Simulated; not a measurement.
# Zn: further runs on a relaxed guess, part 3 of 4

The task, for Zn: see whether it has a gap, which orbitals make up the states near it and how charge is shared, tighten the relaxation, test it by its phonons and see how the gap depends on the functional.

DFT PBE, scalar-relativistic, plane waves, PAW. Earlier steps stand in the parts before.

## 4. Phonons on a q mesh

input.yaml

```yaml
crystal:
  lattice:
    - [2.5581342888, 2.7e-07, 0.0]
    - [-1.2790673782, 2.2154091454, 0.0]
    - [0.0, 0.0, 29.9064687634]
  atoms:
    - { symbol: Zn, position: [0.0, 0.0, 0.3342230694] }
    - { symbol: Zn, position: [0.0, 0.0, 0.2342158238] }
  periodic: [true, true, false]
basis:
  ecutwfc: 420
kpoints:
  mp_grid: { grid: [24, 24, 1] }
hamiltonian:
  xc: pbe
scf:
  occupations: { method: fermi_dirac, width: 0.15 }
output:
  eigenvalues: true
phonons:
  method: dfpt
  eigenvectors: true
  qmesh: [3, 3, 1]
  temperatures: { t_max: 1000, t_step: 100 }
  qpath:
    path:
      - [[0.0, 0.0, 0.0], [0.5, 0.0, 0.0], [0.33333333, 0.33333333, 0.0], [0.0, 0.0, 0.0], [0.0, 0.0, 0.5], [0.5, 0.0, 0.5], [0.33333333, 0.33333333, 0.5], [0.0, 0.0, 0.5]]
      - [[0.5, 0.0, 0.5], [0.5, 0.0, 0.0]]
      - [[0.33333333, 0.33333333, 0.5], [0.33333333, 0.33333333, 0.0]]
    npoints: 8
```

Started as:

```bash
> dft run input.yaml --threads 1 --pin off --max-ram 2048MiB --backend cpu --events-out ev --progress --plain --runs-dir out
```

Log:

```text
Warning: crystal.symmetry: narrowed to the stabiliser of the run's FFT grids — unitary ops 24 → 12. A phonons.method: dfpt run fills in the rows of the dynamical matrix that it does not solve by its symmetry operations, which is exact only for operations that map its FFT grids onto themselves: filled in by any other, the frequencies could depend on the order in which like atoms are typed, or, by more than the grids' own error, on where the crystal sits among the grids' points. Excluded: 12 operations. The run can therefore solve more perturbations, solve them on more k-points, or both, and cost more. For want of the inversions among the excluded, the run solves 1 more atom at a wavevector off the zone centre, unless another operation that is kept relates them there. What has been solved is averaged at the end over the group as it would stand without this narrowing, so modes that an excluded operation of that group ties stay degenerate at the zone centre, at a listed wavevector and on phonons.qmesh. The frequencies solved at two wavevectors that only an excluded operation relates can part slightly; on phonons.qmesh the dispersion is of the mean of their matrices. The dense grid has 18×18×200 points. For the translation: 12 operations, by (0, 0, 0.56843889) in fractions of the vectors along which the grid is laid, which is no whole number of grid spacings to 0.0001 of a spacing. Where that is a fraction whose denominator has no prime factor over 5 and divides a length that a grid can have (4096 at the most), another basis.ecutrho_ratio of 4 or more, another basis.ecutwfc, or accuracy: high, or medium where the input is at high, can give a grid that fits it (a half needs an even number of points, a quarter a multiple of four); the run can then solve fewer perturbations, or solve them on fewer k-points, but it stands on another grid, and a grid that fits is not thereby better converged. Where it is not, no grid fits. A small offset from such a fraction is changed by typing the atoms to more digits, or about another origin; another origin leaves a centring's translation as it is, and the part of a screw's or a glide's along its axis or plane. phonons.method: fd is no sure way round: it reduces its displacements by the same operations, its group is not narrowed and it draws no notice of that. dft run --dry-run shows the grid and draws this notice; the count of symmetry operations that it prints for the crystal is that of the run's own SCF. More: phonons.method in the input reference, under Limitations
Warning: RAYON_NUM_THREADS=1 ignored (pool sized by the plan → 1); use --threads N
band count auto-derived: 17 (N_el = 24.0; filled up to band 12; 16 by the electrons, moments and atoms)
Engine: dft, x86_64-unknown-linux-gnu
Pseudopotentials: kind: paw
Pseudopotential: Zn, paw, valence charge 12, recommended cutoff 420 eV (normal), Zn.paw
Functional definition: PBE
  parameter kappa = 0.804
  parameter beta = 0.06672455060314922
  exchange = pbe_x(kappa = kappa, mu = beta*pi^2/3)
  correlation = pbe_c(beta = beta)
Crystal: 2 atoms, lattice volume = 169.489 Å³
Basis set: ecut = 420 eV, 3393 PW (Γ), exchange–correlation on 36×36×400 points (8 copies of the dense FFT grid, shifted against one another)
Bands: 17, of which v1, the nominal top of the filled ones, is band 12 counted from 1 (11 counted from 0)
Symmetry: 24 space group operations
k-points: 61 of 576 (irreducible under 12 space group operations)
Non-local potential: Zn, projectors of the file, l = 0: 2, l = 1: 2, l = 2: 3, l = 3: 1
PAW form: soft (Blöchl's): semilocal exchange-correlation on the pseudo side does not see the compensation charge
PAW one-centre angular grid: Zn, 590 points (default); XC on 64 Gauss nodes
Initial density: superposition of atomic densities (neutral atoms: chi_scale 0, normalization atom), corrected by the library's trained network
Initial wavefunctions: pseudopotential atomic-orbital guess
Functional: x = pbe(κ = 0.804, μ = 0.2195149727645171), c = pbe(β = 0.06672455060314922)
SCF iter   1: F=—  HF=-6637.743493 eV  |F-HF|=—  |Δ(HF+E_count)|=         —  Δρ=2.44e-3  dr2=6.40e-2  ethr=1.77e-3  ⟨swp⟩=11.4  Hψ=8482  notcnv=0
preconditioner: auto → LDOS  [metal: Δε(μ)=0.158 eV  Ē_g=11.515 eV  σ=0.150 eV  W_gap=0.25  n_scr=18 (ndim 8)  ℏωp=14.0 eV  f_vac=0.757  D(μ)=0.68/eV (n_scr^D=8)  β→1.0]
SCF iter   2: F=—  HF=-6637.738029 eV  |F-HF|=—  |Δ(HF+E_count)|=   5.46e-3  Δρ=3.21e-3  dr2=3.80e-2  ethr=2.67e-4  ⟨swp⟩=2.8  Hψ=2841  notcnv=0
SCF iter   3: F=—  HF=-6637.730748 eV  |F-HF|=—  |Δ(HF+E_count)|=   7.28e-3  Δρ=8.07e-4  dr2=6.35e-4  ethr=1.58e-4  ⟨swp⟩=2.9  Hψ=2418  notcnv=0
SCF iter   4: F=—  HF=-6637.730832 eV  |F-HF|=—  |Δ(HF+E_count)|=   8.43e-5  Δρ=4.99e-4  dr2=4.28e-4  ethr=2.65e-6  ⟨swp⟩=2.8  Hψ=2206  notcnv=0
SCF iter   5: F=—  HF=-6637.730774 eV  |F-HF|=—  |Δ(HF+E_count)|=   5.85e-5  Δρ=1.91e-4  dr2=7.69e-5  ethr=1.78e-6  ⟨swp⟩=2.5  Hψ=2068  notcnv=0
SCF iter   6: F=—  HF=-6637.730766 eV  |F-HF|=—  |Δ(HF+E_count)|=   7.41e-6  Δρ=4.14e-5  dr2=3.70e-6  ethr=3.20e-7  ⟨swp⟩=2.6  Hψ=2001  notcnv=0
SCF iter   7: F=—  HF=-6637.730765 eV  |F-HF|=—  |Δ(HF+E_count)|=   1.14e-6  Δρ=8.34e-6  dr2=1.20e-7  ethr=1.54e-8  ⟨swp⟩=2.5  Hψ=2053  notcnv=0
SCF iter   8: F=—  HF=-6637.730765 eV  |F-HF|=—  |Δ(HF+E_count)|=   5.31e-7  Δρ=8.86e-7  dr2=7.87e-10  ethr=5.00e-10  ⟨swp⟩=3.0  Hψ=2337  notcnv=0
SCF iter   9: F=—  HF=-6637.730765 eV  |F-HF|=—  |Δ(HF+E_count)|=  9.80e-10  Δρ=3.65e-7  dr2=1.37e-10  ethr=3.28e-12  ⟨swp⟩=3.4  Hψ=2548  notcnv=0
SCF iter  10: F=—  HF=-6637.730765 eV  |F-HF|=—  |Δ(HF+E_count)|=  1.82e-12  Δρ=1.35e-7  dr2=1.82e-11  ethr=1.00e-12  ⟨swp⟩=2.8  Hψ=1864  notcnv=0
SCF iter  11: F=-6637.730765 eV  HF=-6637.730765 eV  |F-HF|=6.37e-12  |Δ(HF+E_count)|=  3.18e-11  Δρ=2.61e-8  dr2=7.56e-13  ethr=1.00e-12  ⟨swp⟩=12.0  Hψ=8034  notcnv=0
SCF 1 converged in 11 iterations: F = -6637.730765 eV  dr2 = 7.56e-13
NSCF: frozen V_eff on 61 k-points
WARN: eigensolver did not converge in 3 slots of this pass, the one above among them; of largest residual over every band (k=10): 1 band(s) unlocked (lowest unlocked band 16, counted from 0; max residual 2.41e-5 eV among the unlocked bands, 2.41e-5 eV over every band); of lowest unlocked band (k=10): band 16
NSCF: frozen V_eff on 157 k-points
DFPT response loops at q = (0, 0, 0) (fractional): preconditioner auto → none (partly filled bands, converged f_vac=0.756); β = 0.50; Broyden in place of MSR1
NSCF: frozen V_eff on 600 k-points
DFPT response loops at q = (0, 0.3333333333333333, 0) (fractional): mixed as the last ones told, above
phonons.qmesh, q = [0.0000, 0.3333, 0.0000]: its response loops start from zero, take more passes and end by a threshold: the memory limit or budget leaves too little room for the subspace of the ground state's own states beside the solves, or none could be made (phonons.method)
NSCF: frozen V_eff on 600 k-points
DFPT response loops at q = (0.3333333333333333, 0.3333333333333333, 0) (fractional): mixed as the last ones told, above
phonons.qmesh, q = [0.3333, 0.3333, 0.0000]: its response loops start from zero, take more passes and end by a threshold: the memory limit or budget leaves too little room for the subspace of the ground state's own states beside the solves, or none could be made (phonons.method)
```

Run time: 10 min. Hardware: 1 thread of Intel Xeon 6975P-C (Granite Rapids), shared host.

The run hit its time limit, so its numbers aren't used.

## 5. Phonons at the zone centre

input.yaml

```yaml
crystal:
  lattice:
    - [2.5581342888, 2.7e-07, 0.0]
    - [-1.2790673782, 2.2154091454, 0.0]
    - [0.0, 0.0, 29.9064687634]
  atoms:
    - { symbol: Zn, position: [0.0, 0.0, 0.3342230694] }
    - { symbol: Zn, position: [0.0, 0.0, 0.2342158238] }
  periodic: [true, true, false]
basis:
  ecutwfc: 420
kpoints:
  mp_grid: { grid: [24, 24, 1] }
hamiltonian:
  xc: pbe
scf:
  occupations: { method: fermi_dirac, width: 0.15 }
output:
  eigenvalues: true
phonons:
  method: dfpt
  eigenvectors: true
```

Started as:

```bash
> dft run input.yaml --threads 1 --pin off --max-ram 2048MiB --backend cpu --events-out ev --progress --plain --runs-dir out
```

Log:

```text
Warning: crystal.symmetry: narrowed to the stabiliser of the run's FFT grids — unitary ops 24 → 12. A phonons.method: dfpt run fills in the rows of the dynamical matrix that it does not solve by its symmetry operations, which is exact only for operations that map its FFT grids onto themselves: filled in by any other, the frequencies could depend on the order in which like atoms are typed, or, by more than the grids' own error, on where the crystal sits among the grids' points. Excluded: 12 operations. The run can therefore solve more perturbations, solve them on more k-points, or both, and cost more. What has been solved is averaged at the end over the group as it would stand without this narrowing, so modes that an excluded operation of that group ties stay degenerate at the zone centre, at a listed wavevector and on phonons.qmesh. The frequencies solved at two wavevectors that only an excluded operation relates can part slightly; on phonons.qmesh the dispersion is of the mean of their matrices. The dense grid has 18×18×200 points. For the translation: 12 operations, by (0, 0, 0.56843889) in fractions of the vectors along which the grid is laid, which is no whole number of grid spacings to 0.0001 of a spacing. Where that is a fraction whose denominator has no prime factor over 5 and divides a length that a grid can have (4096 at the most), another basis.ecutrho_ratio of 4 or more, another basis.ecutwfc, or accuracy: high, or medium where the input is at high, can give a grid that fits it (a half needs an even number of points, a quarter a multiple of four); the run can then solve fewer perturbations, or solve them on fewer k-points, but it stands on another grid, and a grid that fits is not thereby better converged. Where it is not, no grid fits. A small offset from such a fraction is changed by typing the atoms to more digits, or about another origin; another origin leaves a centring's translation as it is, and the part of a screw's or a glide's along its axis or plane. phonons.method: fd is no sure way round: it reduces its displacements by the same operations, its group is not narrowed and it draws no notice of that. dft run --dry-run shows the grid and draws this notice; the count of symmetry operations that it prints for the crystal is that of the run's own SCF. More: phonons.method in the input reference, under Limitations
Warning: RAYON_NUM_THREADS=1 ignored (pool sized by the plan → 1); use --threads N
band count auto-derived: 17 (N_el = 24.0; filled up to band 12; 16 by the electrons, moments and atoms)
Engine: dft, x86_64-unknown-linux-gnu
Pseudopotentials: kind: paw
Pseudopotential: Zn, paw, valence charge 12, recommended cutoff 420 eV (normal), Zn.paw
Functional definition: PBE
  parameter kappa = 0.804
  parameter beta = 0.06672455060314922
  exchange = pbe_x(kappa = kappa, mu = beta*pi^2/3)
  correlation = pbe_c(beta = beta)
Crystal: 2 atoms, lattice volume = 169.489 Å³
Basis set: ecut = 420 eV, 3393 PW (Γ), exchange–correlation on 36×36×400 points (8 copies of the dense FFT grid, shifted against one another)
Bands: 17, of which v1, the nominal top of the filled ones, is band 12 counted from 1 (11 counted from 0)
Symmetry: 24 space group operations
k-points: 157 of 576 (irreducible under 2 space group operations, time reversal used)
Non-local potential: Zn, projectors of the file, l = 0: 2, l = 1: 2, l = 2: 3, l = 3: 1
PAW form: soft (Blöchl's): semilocal exchange-correlation on the pseudo side does not see the compensation charge
PAW one-centre angular grid: Zn, 590 points (default); XC on 64 Gauss nodes
Initial density: superposition of atomic densities (neutral atoms: chi_scale 0, normalization atom), corrected by the library's trained network
Initial wavefunctions: pseudopotential atomic-orbital guess
Functional: x = pbe(κ = 0.804, μ = 0.2195149727645171), c = pbe(β = 0.06672455060314922)
SCF iter   1: F=—  HF=-6637.743461 eV  |F-HF|=—  |Δ(HF+E_count)|=         —  Δρ=2.43e-3  dr2=6.44e-2  ethr=1.77e-3  ⟨swp⟩=11.5  Hψ=22089  notcnv=0  defer=3
preconditioner: auto → LDOS  [metal: Δε(μ)=0.158 eV  Ē_g=11.515 eV  σ=0.150 eV  W_gap=0.25  n_scr=18 (ndim 8)  ℏωp=14.0 eV  f_vac=0.757  D(μ)=0.68/eV (n_scr^D=8)  β→1.0]
SCF iter   2: F=—  HF=-6637.737980 eV  |F-HF|=—  |Δ(HF+E_count)|=   5.48e-3  Δρ=3.17e-3  dr2=3.81e-2  ethr=2.68e-4  ⟨swp⟩=2.9  Hψ=7419  notcnv=0
SCF iter   3: F=—  HF=-6637.730756 eV  |F-HF|=—  |Δ(HF+E_count)|=   7.22e-3  Δρ=7.97e-4  dr2=6.25e-4  ethr=1.59e-4  ⟨swp⟩=2.8  Hψ=6132  notcnv=0
SCF iter   4: F=—  HF=-6637.730842 eV  |F-HF|=—  |Δ(HF+E_count)|=   8.63e-5  Δρ=5.14e-4  dr2=4.33e-4  ethr=2.60e-6  ⟨swp⟩=2.8  Hψ=5784  notcnv=0
SCF iter   5: F=—  HF=-6637.730775 eV  |F-HF|=—  |Δ(HF+E_count)|=   6.73e-5  Δρ=1.99e-4  dr2=7.89e-5  ethr=1.80e-6  ⟨swp⟩=2.5  Hψ=5250  notcnv=0
SCF iter   6: F=—  HF=-6637.730765 eV  |F-HF|=—  |Δ(HF+E_count)|=   9.85e-6  Δρ=4.31e-5  dr2=3.85e-6  ethr=3.29e-7  ⟨swp⟩=2.7  Hψ=5270  notcnv=0
SCF iter   7: F=—  HF=-6637.730765 eV  |F-HF|=—  |Δ(HF+E_count)|=   9.56e-8  Δρ=7.57e-6  dr2=9.63e-8  ethr=1.61e-8  ⟨swp⟩=2.6  Hψ=5356  notcnv=0
SCF iter   8: F=—  HF=-6637.730765 eV  |F-HF|=—  |Δ(HF+E_count)|=   3.53e-7  Δρ=4.51e-7  dr2=2.57e-10  ethr=4.01e-10  ⟨swp⟩=3.1  Hψ=6072  notcnv=0
SCF iter   9: F=—  HF=-6637.730765 eV  |F-HF|=—  |Δ(HF+E_count)|=  7.99e-10  Δρ=2.69e-7  dr2=7.37e-11  ethr=1.07e-12  ⟨swp⟩=3.5  Hψ=7048  notcnv=0
SCF iter  10: F=—  HF=-6637.730765 eV  |F-HF|=—  |Δ(HF+E_count)|=  8.19e-12  Δρ=9.80e-8  dr2=9.57e-12  ethr=1.00e-12  ⟨swp⟩=11.2  Hψ=23211  notcnv=0
SCF iter  11: F=-6637.730765 eV  HF=-6637.730765 eV  |F-HF|=1.46e-11  |Δ(HF+E_count)|=  1.91e-11  Δρ=1.67e-8  dr2=3.30e-13  ethr=1.00e-12  ⟨swp⟩=7.5  Hψ=15217  notcnv=0
SCF 1 converged in 11 iterations: F = -6637.730765 eV  dr2 = 3.30e-13
DFPT response loops at Γ: preconditioner auto → none (partly filled bands, converged f_vac=0.756); β = 0.50; Broyden in place of MSR1
SCF converged after 11 iterations
Free energy (F): -6637.730765 eV
Harris-Foulkes:  -6637.730765 eV  (|F-HF|=1.46e-11)
Internal energy: -6637.683221 eV  (E = F + TS)
E sigma→0 (E₀):  -6637.706993 eV
Entropy (-TS):   -0.047544 eV (-23.772 meV/atom)
Fermi energy:    -4.075483 eV
--- Per-component energies (eV) ---
  E_band       = -259.568533
  E_kinetic    = 261.313013
  E_local      = -55707.772943  (includes V_loc(G=0)·N_el)
  E_nonlocal   = 1219.652392
  E_hartree    = 27426.292522
  E_xc         = -274.850372
  E_vxc        = -104.317303  (∫ρ·V_xc dr)
  E_paw        = -3648.137836  (= ΣΔE_a)
  E_vpaw       = -781.028075  (= ΣTr[D̂ρ^β])
  E_aug_tail   = -0.000740  (compensation charges beyond the density's cutoff)
  E_ewald      = 24085.820743
  E_smearing   = -0.047544  (= −TS)
  E_closure    = 0.000000  (closes the sum)
  Σ components = -6637.730765   (vs F -6637.730765, Δ=0.00e0)
--- Band table (eV; the first three rows and the last of 157) ---
  k-point 0: bands = ["-13.3560", "-12.8598", "-11.6370", "-11.5474", "-11.5474", "-11.5367", "-11.5367", "-10.9952", "-10.9952", "-10.9503", "-10.9503", "-10.2205", "-6.1737", "-2.6591", "-0.3908 (-0.3995°)", "0.0372", "0.7531"]
  k-point 1: bands = ["-13.3031", "-12.8193", "-11.6281", "-11.5559", "-11.5449", "-11.5329", "-11.5222", "-11.0137", "-10.9979", "-10.9680", "-10.9527", "-10.1950", "-6.1034", "-2.6012", "-0.3380 (-0.3468°)", "0.0917", "0.8058"]
  k-point 2: bands = ["-13.1480", "-12.7029", "-11.6049", "-11.5762", "-11.5673", "-11.4899", "-11.4796", "-11.0637", "-11.0176", "-11.0057", "-10.9597", "-10.1173", "-5.8961", "-2.4284", "-0.1798 (-0.1885°)", "0.2549", "0.9640"]
  k-point 156: bands = ["-11.8406", "-11.7991", "-11.7556", "-11.5636", "-11.4909", "-11.4095", "-11.3354", "-11.2400", "-11.1306", "-10.8863", "-6.5364", "-5.1132", "-0.1187", "1.5065", "1.6088", "2.5151", "2.9286"]
  ° read free of the cell's end (the report's vacuum.weakly_bound_levels)
--- Phonons (Γ-DFPT): 4 representative perturbations + reference, on 157 of 576 k-points (Σ response iterations 13) ---
  ASR residual: 4.822e-5 → 0.000e0 eV/Å²; symmetrization residual: 3.504e-6 eV/Å²
  The last average, over the group as it would stand without the narrowing to the FFT grids, took up to 1.110e-16 eV/Å² of the zone centre's force constants
  ASR residual per site (eV/Å²): 4.82e-5 3.14e-5
  Γ frequencies (cm⁻¹): -42.11 -42.11 0.00 0.00 0.00 81.17
  non-analytic LO–TO correction: not included (Born effective charges unavailable; polar crystals: no LO–TO splitting at Γ)
```

It took 1.9 min on 1 thread of Intel Xeon 6975P-C (Granite Rapids), shared host; peak memory 1.4 GiB.

Optical levels at the zone centre, without the three acoustic modes (i: imaginary):

| cm⁻¹ | meV | modes |
| --- | --- | --- |
| 42i | 5.2i | 2 |
| 81 | 10.1 | 1 |

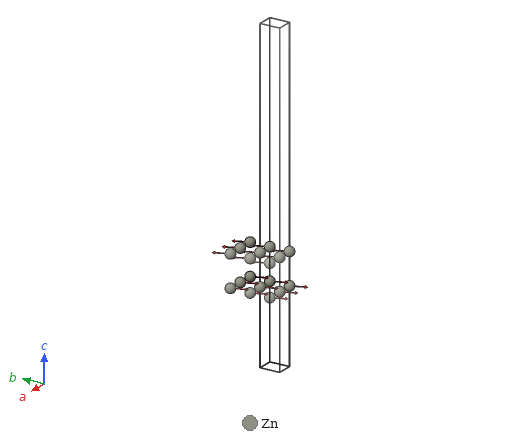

Displacements in the most unstable mode (42i cm⁻¹), as red arrows in proportion to each atom's move. It is one member of a degenerate level, so its direction within the level is arbitrary.

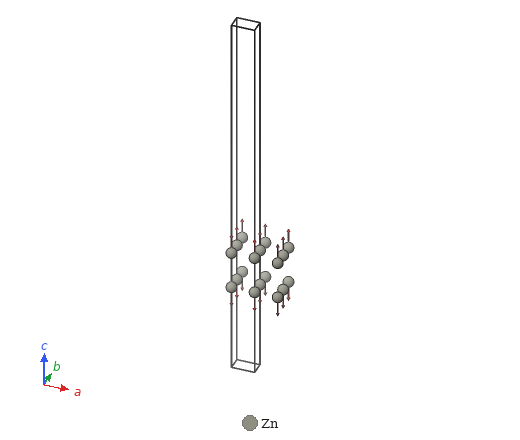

Displacements in the highest mode (81 cm⁻¹), as red arrows in proportion to each atom's move.

(Part 3 of 4 ends here.)
